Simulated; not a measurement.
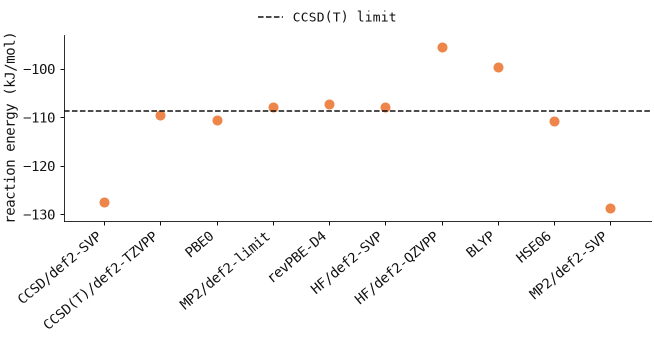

Electronic reaction energy of C₂H₅BO (BC1CO1) + AlNH₃Cl ([NH2][AlH][Cl]) → AlBNH₄Cl (B[NH][AlH][Cl]) + C₂H₄O (C1CO1) (SMILES in brackets) at several levels (functionals in def2-TZVPP unless a basis is named), isolated molecules at PBE0-D4 triple-zeta geometries, minima by their frequencies, no zero-point or thermal terms. The line is frozen-core CCSD(T) at the basis limit (MP2 extrapolated from triple and quadruple zeta, plus CCSD(T) less MP2 in a smaller set). No dispersion term is added to PBE0, BLYP and HSE06. The distance of CCSD/def2-SVP, CCSD(T)/def2-TZVPP, HF/def2-SVP and MP2/def2-SVP to the limit includes basis error.

### What range do the values span, the line included?

From −128.7 kJ/mol (MP2/def2-SVP) to −95.6 kJ/mol (HF/def2-QZVPP).

### Give the values.

```csv
level,kJ/mol,less CCSD(T) limit
CCSD/def2-SVP,−127.4,−18.7
CCSD(T)/def2-TZVPP,−109.5,−0.7
PBE0,−110.7,−1.9
MP2/def2-limit,−107.8,0.9
revPBE-D4,−107.3,1.4
HF/def2-SVP,−107.9,0.8
HF/def2-QZVPP,−95.6,13.1
BLYP,−99.6,9.1
HSE06,−110.8,−2.1
MP2/def2-SVP,−128.7,−20.0
CCSD(T) limit,−108.7,0.0
```

Known limits of this run: one conformer of each flexible molecule.
